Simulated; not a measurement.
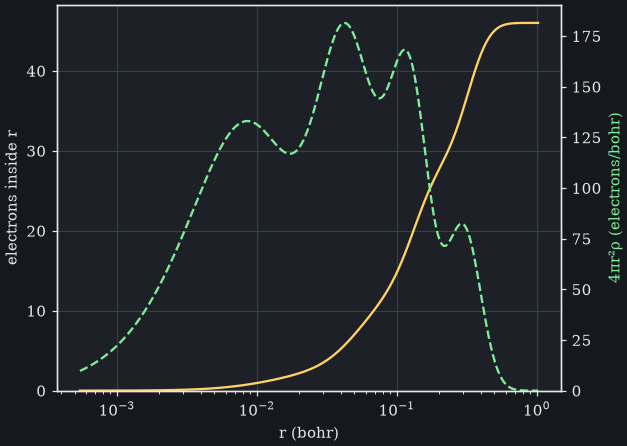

The U⁴⁶⁺ ion in the configuration [Kr] 4d10. Method: scalar-relativistic Kohn-Sham, LB94 model potential, spin-polarised, spherical densities, finite nucleus; computed with the in-house radial solver.

The plot shows the number of electrons inside radius r (solid) and the radial density 4πr²ρ (dashed).

Read the plot.

Answer. The count levels off at 46 electrons. Half of them lie within 0.153 bohr, 90 % within 0.386 bohr and 99 % within 0.548 bohr. The radial density has minima at 0.0172, 0.0749 and 0.221 bohr, where the count stands at 1.8, 10.9 and 29.1; these part the shells that the density resolves.

Time and hardware: the run behind this took 0.19 s of wall time on one thread (processor not recorded).
